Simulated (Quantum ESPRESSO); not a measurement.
# 2H-MoSe2, 1 layer: a series in biaxial strain, part 3 of 7

Wanted: a table for 2H-MoSe2, 1 layer against biaxial strain, and what can be fitted to it.

Quantum ESPRESSO 7.5; plane-wave DFT, PBE, GBRV ultrasoft pseudopotentials.

So far. Step 2 (Relaxing cell and ions of the reference):  The last row is no step: it is a fresh SCF in the final cell with a new plane-wave basis, +0 meV from the row before. Step 3 (Relaxation with pw.x, -4 %): The relaxation lowers the energy by 14 meV an atom.

### Step 5. Potential by pp.x, -4 %

plot_num = 11 writes the bare and Hartree potential, from which vacuum levels or, in a crystal, the mean potential are read.

The input, m0.pot.in:

```
&inputpp
  prefix = 'm0.scf'
  outdir = './out'
  filplot = 'm0.pot.dat'
  plot_num = 11
/
```

The run is started by

```
> OMP_NUM_THREADS=1 mpirun -n 4 pp.x -in m0.pot.in > m0.pot.out
```

Output:

```text
[banner, memory and clock lines left out]
Program POST-PROC v.7.5 starts

          URL

     ./out/m0.scf.save/

     IMPORTANT: XC functional enforced from input :
     Exchange-correlation= PBE
                           (   1   4   3   4   0   0   0)
     Any further DFT definition will be discarded
     Please, verify this is what you really want

     negative rho (up, down):  2.328E-03 0.000E+00

     Calling punch_plot, plot_num =  11
     Writing data to file  m0.pot.dat
     Message from routine chdens:
     namelist plot not found or invalid, exiting
```

The job ended after 0.92 s (4 MPI ranks of Arm Neoverse V1, shared host; peak memory 0.09 GiB).

Read from the output:

* slope of the potential above: 8.91e-5 eV/Å
* upper vacuum line continued to the top atoms, over the valence top: 5.144 eV
* slope of the potential below: -7.46e-5 eV/Å
* lower vacuum line continued to the bottom atoms, over the valence top: 5.144 eV
* vacuum level at the upper face over the valence top of the mesh: 5.145 eV
* vacuum level at the lower face over the valence top of the mesh: 5.145 eV

Electrostatic potential energy of an electron; zero at the highest filled level of the SCF mesh. Potential energy, planar mean against z:

| z (Å) | potential energy, planar mean (eV) |
| --- | --- |
| 0 | 5.14 |
| 1 | 5.14 |
| 2 | 5.14 |
| 3 | 5.14 |
| 4 | 5.14 |
| 5 | 5.11 |
| 6 | 4.58 |
| 7 | -5.96 |
| 8 | -10.2 |
| 9 | -21.9 |
| 10 | -6.61 |
| 11 | -17.6 |
| 12 | 2.35 |
| 13 | 5.00 |
| 14 | 5.14 |
| 15 | 5.14 |
| 16 | 5.14 |
| 17 | 5.14 |
| 18 | 5.14 |

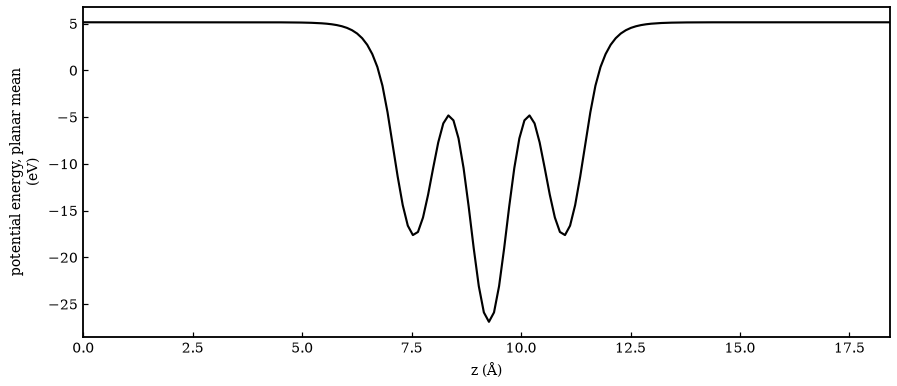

Potential energy, planar mean, plotted against z.

### Step 6. Band structure, -4 %

Bands along a path place the edges.

The input, m0.bands.in:

```
&control
  prefix = 'm0.bands'
  outdir = './out'
  pseudo_dir = './pseudo'
  calculation = 'bands'
/
&system
  ibrav = 0
  nat = 3
  ntyp = 2
  ecutwfc = 40
  ecutrho = 200
  occupations = 'smearing'
  smearing = 'fd'
  degauss = 0.002
  nbnd = 19
/
&electrons
  conv_thr = 1e-07
  mixing_beta = 0.4
  electron_maxstep = 120
  mixing_mode = 'plain'
/
ATOMIC_SPECIES
  Se  78.9710  se_pbe_v1.uspp.F.UPF
  Mo  95.9500  mo_pbe_v1.uspp.F.UPF
CELL_PARAMETERS angstrom
  3.18560168544000 0.00000000000000 0.00000000000000
  -1.59280084224000 2.75881198560000 0.00000000000000
  0.00000000000000 0.00000000000000 18.53106367400000
ATOMIC_POSITIONS crystal
  Se  0.333333333300 0.666666666700 0.407298071600
  Mo  0.000000000000 0.000000000000 0.500000000000
  Se  0.333333333300 0.666666666700 0.592701928400
K_POINTS crystal_b
4
  0.0000000000 0.0000000000 0.0000000000 12
  0.5000000000 0.0000000000 0.0000000000 12
  0.3333333333 0.3333333333 0.0000000000 12
  0.0000000000 0.0000000000 0.0000000000 1
```

The run is started by

```
> cp -r out/m0.scf.save out/m0.bands.save
> cp out/m0.scf.xml out/m0.bands.xml
> OMP_NUM_THREADS=1 mpirun -n 4 pw.x -nk 4 -in m0.bands.in > m0.bands.out
```

Output:

```text
[banner, memory and clock lines left out]
Program PWSCF v.7.5 starts

          URL

     Atomic positions and unit cell read from directory:
     ./out/m0.bands.save/

     Message from routine setup:
     using ibrav=0 with symmetry is DISCOURAGED, use correct ibrav instead

     G-vector sticks info

     bravais-lattice index     =            0
     lattice parameter (alat)  =       6.0199  a.u.
     unit-cell volume          =    1099.0325 (a.u.)^3
     number of atoms/cell      =            3
     number of atomic types    =            2
     number of electrons       =        26.00
     number of Kohn-Sham states=           19
     kinetic-energy cutoff     =      40.0000  Ry
     charge density cutoff     =     200.0000  Ry
     Exchange-correlation= SLA  PW   PBE  PBE
                           (   1   4   3   4   0   0   0)

     celldm(1)=   6.019915  celldm(2)=   0.000000  celldm(3)=   0.000000
     celldm(4)=   0.000000  celldm(5)=   0.000000  celldm(6)=   0.000000

     crystal axes: (cart. coord. in units of alat)
               a(1) = (   1.000000   0.000000   0.000000 )
               a(2) = (  -0.500000   0.866025   0.000000 )
               a(3) = (   0.000000   0.000000   5.817131 )

     reciprocal axes: (cart. coord. in units 2 pi/alat)
               b(1) = (  1.000000  0.577350 -0.000000 )
               b(2) = (  0.000000  1.154701  0.000000 )
               b(3) = (  0.000000 -0.000000  0.171906 )

     PseudoPot. # 1 for Se read from file:
     ./pseudo/se_pbe_v1.uspp.F.UPF
     Pseudo is Ultrasoft + core correction, Zval =  6.0
     Generated by new atomic code, or converted to UPF format
     Using radial grid of  877 points,  6 beta functions with:
                l(1) =   0
                l(2) =   0
                l(3) =   1
                l(4) =   1
                l(5) =   2
                l(6) =   2
     Q(r) pseudized with  8 coefficients,  rinner =    1.300   1.300   1.300
                                                       1.300   1.300

     PseudoPot. # 2 for Mo read from file:
     ./pseudo/mo_pbe_v1.uspp.F.UPF
     Pseudo is Ultrasoft + core correction, Zval = 14.0
     Generated by new atomic code, or converted to UPF format
     Using radial grid of  889 points,  6 beta functions with:
                l(1) =   0
                l(2) =   0
                l(3) =   1
                l(4) =   1
                l(5) =   2
                l(6) =   2
     Q(r) pseudized with  6 coefficients,  rinner =    1.000   1.000   1.000
                                                       1.000   1.000

     atomic species   valence    mass     pseudopotential
     Se                6.00    78.97100     Se( 1.00)
     Mo               14.00    95.95000     Mo( 1.00)

     12 Sym. Ops. (no inversion) found

   Cartesian axes

     site n.     atom                  positions (alat units)
         1        Se     tau(   1) = (   0.0000000   0.5773503   2.3693064  )
         2        Mo     tau(   2) = (   0.0000000   0.0000000   2.9085657  )
         3        Se     tau(   3) = (   0.0000000   0.5773503   3.4478250  )

     number of k points=    37  Fermi-Dirac smearing, width (Ry)=  0.0020
                       cart. coord. in units 2pi/alat
        k(    1) = (   0.0000000   0.0000000   0.0000000), wk =   0.0540541
        k(    2) = (   0.0416667   0.0240563   0.0000000), wk =   0.0540541
        k(    3) = (   0.0833333   0.0481125   0.0000000), wk =   0.0540541
        k(    4) = (   0.1250000   0.0721688   0.0000000), wk =   0.0540541
        k(    5) = (   0.1666667   0.0962250   0.0000000), wk =   0.0540541
        k(    6) = (   0.2083333   0.1202813   0.0000000), wk =   0.0540541
        k(    7) = (   0.2500000   0.1443376   0.0000000), wk =   0.0540541
        k(    8) = (   0.2916667   0.1683938   0.0000000), wk =   0.0540541
        k(    9) = (   0.3333333   0.1924501   0.0000000), wk =   0.0540541
        k(   10) = (   0.3750000   0.2165064   0.0000000), wk =   0.0540541
        k(   11) = (   0.4166667   0.2405626   0.0000000), wk =   0.0540541
        k(   12) = (   0.4583333   0.2646189   0.0000000), wk =   0.0540541
        k(   13) = (   0.5000000   0.2886751   0.0000000), wk =   0.0540541
        k(   14) = (   0.4861111   0.3127314   0.0000000), wk =   0.0540541
        k(   15) = (   0.4722222   0.3367877   0.0000000), wk =   0.0540541
        k(   16) = (   0.4583333   0.3608439   0.0000000), wk =   0.0540541
        k(   17) = (   0.4444444   0.3849002   0.0000000), wk =   0.0540541
        k(   18) = (   0.4305556   0.4089564   0.0000000), wk =   0.0540541
        k(   19) = (   0.4166667   0.4330127   0.0000000), wk =   0.0540541
        k(   20) = (   0.4027778   0.4570690   0.0000000), wk =   0.0540541
        k(   21) = (   0.3888889   0.4811252   0.0000000), wk =   0.0540541
        k(   22) = (   0.3750000   0.5051815   0.0000000), wk =   0.0540541
        k(   23) = (   0.3611111   0.5292377   0.0000000), wk =   0.0540541
        k(   24) = (   0.3472222   0.5532940   0.0000000), wk =   0.0540541
        k(   25) = (   0.3333333   0.5773503   0.0000000), wk =   0.0540541
        k(   26) = (   0.3055556   0.5292377   0.0000000), wk =   0.0540541
        k(   27) = (   0.2777778   0.4811252   0.0000000), wk =   0.0540541
        k(   28) = (   0.2500000   0.4330127   0.0000000), wk =   0.0540541
        k(   29) = (   0.2222222   0.3849002   0.0000000), wk =   0.0540541
        k(   30) = (   0.1944444   0.3367877   0.0000000), wk =   0.0540541
        k(   31) = (   0.1666667   0.2886751   0.0000000), wk =   0.0540541
        k(   32) = (   0.1388889   0.2405626   0.0000000), wk =   0.0540541
        k(   33) = (   0.1111111   0.1924501   0.0000000), wk =   0.0540541
        k(   34) = (   0.0833333   0.1443376   0.0000000), wk =   0.0540541
        k(   35) = (   0.0555556   0.0962250   0.0000000), wk =   0.0540541
        k(   36) = (   0.0277778   0.0481125   0.0000000), wk =   0.0540541
        k(   37) = (   0.0000000   0.0000000   0.0000000), wk =   0.0540541

     Dense  grid:    52579 G-vectors     FFT dimensions: (  27,  27, 160)

     Smooth grid:    37461 G-vectors     FFT dimensions: (  25,  25, 144)

     The potential is recalculated from file :
     ./out/m0.bands.save/charge-density

     negative rho (up, down):  2.328E-03 0.000E+00
     Starting wfcs are   21 randomized atomic wfcs

     Band Structure Calculation
     Davidson diagonalization with overlap

     ethr =  3.85E-10,  avg # of iterations = 59.6

     End of band structure calculation

          k = 0.0000 0.0000 0.0000 (  4619 PWs)   bands (ev):

   -60.1938 -34.4151 -34.1041 -34.1041 -14.0054 -13.0642  -5.1401  -1.7660
[...]
4.0534   5.0971   5.4818

          k = 0.1667 0.0962 0.0000 (  4673 PWs)   bands (ev):

   -60.1846 -34.3960 -34.1960 -34.1251 -13.5807 -12.8093  -4.6440  -2.3880
    -2.2640  -0.8870  -0.8492  -0.5004  -0.2164   2.5797   3.0873   3.3892
     4.2082   5.3309   5.7248

          k = 0.2083 0.1203 0.0000 (  4675 PWs)   bands (ev):

   -60.1802 -34.3868 -34.2397 -34.1352 -13.3576 -12.6759  -4.4284  -2.6822
    -2.6732  -1.0862  -0.7453  -0.6816  -0.3175   2.3248   3.1083   3.1883
     4.3535   5.6235   6.0281

          k = 0.2500 0.1443 0.0000 (  4670 PWs)   bands (ev):

   -60.1754 -34.3769 -34.2864 -34.1460 -13.1015 -12.5237  -4.2601  -3.0586
    -3.0227  -1.3171  -1.0096  -0.4621  -0.4582   2.2303   3.0144   3.2444
     4.4759   5.9725   6.3847

          k = 0.2917 0.1684 0.0000 (  4686 PWs)   bands (ev):

   -60.1707 -34.3670 -34.3327 -34.1568 -12.8240 -12.3604  -4.2655  -3.3968
    -3.3095  -1.5290  -1.2425  -0.5785  -0.2481   2.2765   2.8869   3.4476
     4.5702   6.3715   6.7814

          k = 0.3333 0.1925 0.0000 (  4702 PWs)   bands (ev):

   -60.1663 -34.3756 -34.3577 -34.1669 -12.5411 -12.1965  -4.5160  -3.7762
    -3.3664  -1.7124  -1.4223  -0.6150  -0.0604   2.4203   2.8175   3.6719
     4.6374   6.8052   7.1893

          k = 0.3750 0.2165 0.0000 (  4700 PWs)   bands (ev):

   -60.1624 -34.4122 -34.3497 -34.1755 -12.2739 -12.0449  -4.8629  -4.1236
    -3.3618  -1.8609  -1.5491  -0.5488   0.0850   2.6198   2.8047   3.8784
     4.6816   7.2096   7.4227

          k = 0.4167 0.2406 0.0000 (  4702 PWs)   bands (ev):

   -60.1595 -34.4401 -34.3436 -34.1820 -12.0492 -11.9205  -5.1777  -4.4025
    -3.3697  -1.9698  -1.6310  -0.4203   0.1823   2.8306   2.8353   4.0378
     4.7083   6.7996   7.6721

          k = 0.4583 0.2646 0.0000 (  4694 PWs)   bands (ev):

   -60.1577 -34.4576 -34.3398 -34.1862 -11.8971 -11.8381  -5.3933  -4.5832
    -3.3857  -2.0363  -1.6764  -0.3011   0.2356   2.8652   3.0147   4.1348
     4.7222   6.3823   7.8802

          k = 0.5000 0.2887 0.0000 (  4696 PWs)   bands (ev):

   -60.1570 -34.4636 -34.3385 -34.1876 -11.8429 -11.8092  -5.4700  -4.6458
    -3.3933  -2.0586  -1.6909  -0.2534   0.2523   2.8806   3.0880   4.1668
     4.7265   6.2238   7.9428

          k = 0.4861 0.3127 0.0000 (  4698 PWs)   bands (ev):

   -60.1570 -34.4627 -34.3383 -34.1893 -11.8384 -11.8060  -5.4586  -4.6448
    -3.3879  -2.0845  -1.6809  -0.3195   0.2656   2.8712   3.1078   4.1882
     4.6625   6.2324   8.0314

          k = 0.4722 0.3368 0.0000 (  4710 PWs)   bands (ev):

   -60.1568 -34.4602 -34.3379 -34.1945 -11.8252 -11.7963  -5.4246  -4.6420
    -3.3721  -2.1522  -1.6594  -0.4963   0.2909   2.8496   3.1584   4.2503
     4.4920   6.2578   8.2667

          k = 0.4583 0.3608 0.0000 (  4710 PWs)   bands (ev):

   -60.1564 -34.4559 -34.3372 -34.2029 -11.8036 -11.7806  -5.3684  -4.6386
    -3.3472  -2.2441  -1.6394  -0.7504   0.3132   2.8234   3.2262   4.2542
     4.3527   6.2991   8.4797

          k = 0.4444 0.3849 0.0000 (  4704 PWs)   bands (ev):

   -60.1560 -34.4501 -34.3363 -34.2143 -11.7747 -11.7597  -5.2907  -4.6364
    -3.3156  -2.3461  -1.6284  -1.0565   0.3313   2.7942   3.3028   3.9989
     4.4771   6.3561   8.6841

          k = 0.4306 0.4090 0.0000 (  4720 PWs)   bands (ev):

   -60.1555 -34.4428 -34.3352 -34.2282 -11.7398 -11.7345  -5.1925  -4.6376
    -3.2807  -2.4468  -1.6297  -1.3940   0.3496   2.7607   3.3838   3.7450
     4.6220   6.4290   8.7808

          k = 0.4167 0.4330 0.0000 (  4736 PWs)   bands (ev):

   -60.1549 -34.4340 -34.3340 -34.2442 -11.7064 -11.7005  -5.0751  -4.6445
    -3.2475  -2.5369  -1.7439  -1.6442   0.3729   2.7212   3.4665   3.5115
     4.7754   6.5181   8.8782

          k = 0.4028 0.4571 0.0000 (  4732 PWs)   bands (ev):

   -60.1543 -34.4240 -34.3328 -34.2616 -11.6769 -11.6589  -4.9404  -4.6585
    -3.2240  -2.6092  -2.0870  -1.6714   0.4043   2.6748   3.3088   3.5491
     4.9265   6.6240   8.9512

          k = 0.3889 0.4811 0.0000 (  4742 PWs)   bands (ev):

   -60.1537 -34.4129 -34.3316 -34.2799 -11.6480 -11.6176  -4.7908  -4.6796
    -3.2254  -2.6592  -2.3982  -1.7091   0.4445   2.6230   3.1431   3.6294
     5.0653   6.7463   8.5994

          k = 0.3750 0.5052 0.0000 (  4738 PWs)   bands (ev):

   -60.1532 -34.4009 -34.3305 -34.2982 -11.6216 -11.5795  -4.7056  -4.6307
    -3.2816  -2.6862  -2.6375  -1.7535   0.4908   2.5696   3.0172   3.7036
     5.1829   6.8846   8.2372

          k = 0.3611 0.5292 0.0000 (  4744 PWs)   bands (ev):

   -60.1528 -34.3887 -34.3297 -34.3155 -11.6001 -11.5478  -4.7319  -4.4683
    -3.4155  -2.7680  -2.6940  -1.7980   0.5365   2.5216   2.9311   3.7662
     5.2717   7.0375   7.9047

          k = 0.3472 0.5533 0.0000 (  4750 PWs)   bands (ev):

   -60.1525 -34.3777 -34.3300 -34.3291 -11.5857 -11.5262  -4.7525  -4.3259
    -3.5759  -2.8144  -2.6906  -1.8331   0.5719   2.4876   2.8824   3.8098
     5.3266   7.2026   7.6221

          k = 0.3333 0.5774 0.0000 (  4752 PWs)   bands (ev):

   -60.1524 -34.3723 -34.3365 -34.3289 -11.5805 -11.5182  -4.7608  -4.2615
    -3.6535  -2.8236  -2.6870  -1.8474   0.5858   2.4753   2.8673   3.8261
     5.3449   7.3390   7.4440

          k = 0.3056 0.5292 0.0000 (  4744 PWs)   bands (ev):

   -60.1529 -34.3856 -34.3299 -34.3177 -11.6045 -11.5564  -4.7165  -4.4279
    -3.4116  -2.8052  -2.7143  -1.7770   0.5238   2.5154   2.9156   3.7554
     5.2769   7.1654   7.7982

          k = 0.2778 0.4811 0.0000 (  4732 PWs)   bands (ev):

   -60.1544 -34.3976 -34.3330 -34.2875 -11.6814 -11.6808  -4.5884  -4.5629
    -3.0644  -2.7837  -2.7123  -1.5784   0.3673   2.5501   3.0226   3.5813
     5.1052   7.2506   8.2176

          k = 0.2500 0.4330 0.0000 (  4714 PWs)   bands (ev):

   -60.1570 -34.3970 -34.3385 -34.2564 -11.8945 -11.8080  -4.5941  -4.2866
    -2.9800  -2.8420  -2.3600  -1.3083   0.1983   2.4361   3.1248   3.4078
     4.8998   7.5541   8.2152

          k = 0.2222 0.3849 0.0000 (  4696 PWs)   bands (ev):

   -60.1608 -34.3821 -34.3463 -34.2264 -12.1780 -11.9753  -4.4541  -3.8981
    -3.0577  -2.8435  -1.9076  -1.0192   0.0803   2.2012   3.1590   3.2503
     4.7338   7.5102   7.8704

          k = 0.1944 0.3368 0.0000 (  4680 PWs)   bands (ev):

   -60.1655 -34.3561 -34.3536 -34.1987 -12.5029 -12.1670  -4.2368  -3.4393
    -3.1805  -2.7467  -1.4721  -0.7490   0.0033   2.0093   3.0841   3.1019
     4.6358   6.9242   7.3139

          k = 0.1667 0.2887 0.0000 (  4682 PWs)   bands (ev):

   -60.1709 -34.3673 -34.3141 -34.1739 -12.8389 -12.3660  -4.1144  -3.1843
    -3.0217  -2.4659  -1.0927  -0.5255  -0.1013   1.9840   2.9654   2.9983
     4.5662   6.3791   6.7896

          k = 0.1389 0.2406 0.0000 (  4676 PWs)   bands (ev):

   -60.1765 -34.3790 -34.2676 -34.1527 -13.1601 -12.5574  -4.2460  -2.9090
    -2.7307  -1.9625  -0.8392  -0.3650  -0.2253   2.1294   2.9225   2.9863
     4.4688   5.9065   6.3189

          k = 0.1111 0.1925 0.0000 (  4680 PWs)   bands (ev):

   -60.1819 -34.3904 -34.2189 -34.1352 -13.4467 -12.7288  -4.4993  -2.4863
    -2.4779  -1.3956  -0.8389  -0.2707  -0.2342   2.3984   2.9379   3.1761
     4.3212   5.5131   5.9153

          k = 0.0833 0.1443 0.0000 (  4650 PWs)   bands (ev):

   -60.1868 -34.4005 -34.1735 -34.1215 -13.6835 -12.8709  -4.7546  -2.2271
    -2.0461  -0.9999  -0.8929  -0.2329  -0.1814   2.7903   3.0847   3.4513
     4.1379   5.2014   5.5902

          k = 0.0556 0.0962 0.0000 (  4658 PWs)   bands (ev):

   -60.1905 -34.4084 -34.1366 -34.1119 -13.8600 -12.9769  -4.9615  -1.9974
    -1.6632  -1.1608  -0.5277  -0.2331  -0.1638   3.2715   3.3530   3.7061
     3.9561   4.9701   5.3522

          k = 0.0278 0.0481 0.0000 (  4627 PWs)   bands (ev):

   -60.1929 -34.4134 -34.1125 -34.1061 -13.9687 -13.0422  -5.0944  -1.8290
    -1.3999  -1.2683  -0.3215  -0.2485  -0.1693   3.6413   3.7254   3.8214
     3.8765   4.8149   5.2057

          k = 0.0000 0.0000 0.0000 (  4619 PWs)   bands (ev):

   -60.1938 -34.4151 -34.1041 -34.1041 -14.0054 -13.0642  -5.1401  -1.7660
    -1.3055  -1.3055  -0.2571  -0.2571  -0.1740   3.7716   3.7716   3.9354
     3.9354   4.7498   5.1554

     XML data file, pseudopotentials, collected wavefunctions

                                        0.00s GPU  (     600 calls)
```

The job ended after 20 s (4 MPI ranks; peak memory 0.29 GiB; 81 s of CPU time).

This step gave:

- valence top, on the run's zero: 0.5858 eV

Band numbers count within the set of bands kept for display. The electronic bands at the labelled points (eV, zero at the highest filled level of the SCF mesh; v1 is the highest filled band, c1 the lowest empty one):

| point | v4 | v3 | v2 | v1 | c1 | c2 | c3 | c4 |
| --- | --- | --- | --- | --- | --- | --- | --- | --- |
| Γ | -1.89 | -0.84 | -0.84 | -0.76 | 3.19 | 3.19 | 3.35 | 3.35 |
| M | -2.64 | -2.28 | -0.84 | -0.33 | 2.29 | 2.50 | 3.58 | 4.14 |
| K | -3.41 | -3.27 | -2.43 | 0.00 | 1.89 | 2.28 | 3.24 | 4.76 |
| Γ | -1.89 | -0.84 | -0.84 | -0.76 | 3.19 | 3.19 | 3.35 | 3.35 |

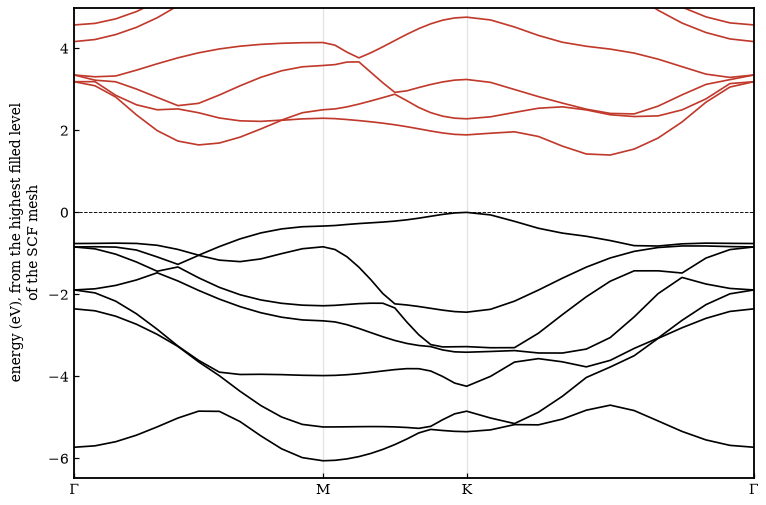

Electronic bands along the path; lines of filled and empty bands in two colours.

Along this path the valence top lies at K and the conduction bottom between K and Γ.

(Part 3 of 7 ends here.)

[Logs are printed without paths, hosts, clocks, repeated set-up lines and the standing remarks that a program may print on its own settings, such as how far it seeks lower states.]

[Hosts, paths, dates, database ids (printed as entryN), source tags and the programs' standing remarks are cut or masked in the printed files.]

[Maps of the electrostatic potential energy from the unnamed code leave out the sawtooth potential of an applied field or a dipole correction, so their vacuum need not be flat; planar profiles and work functions include it.]
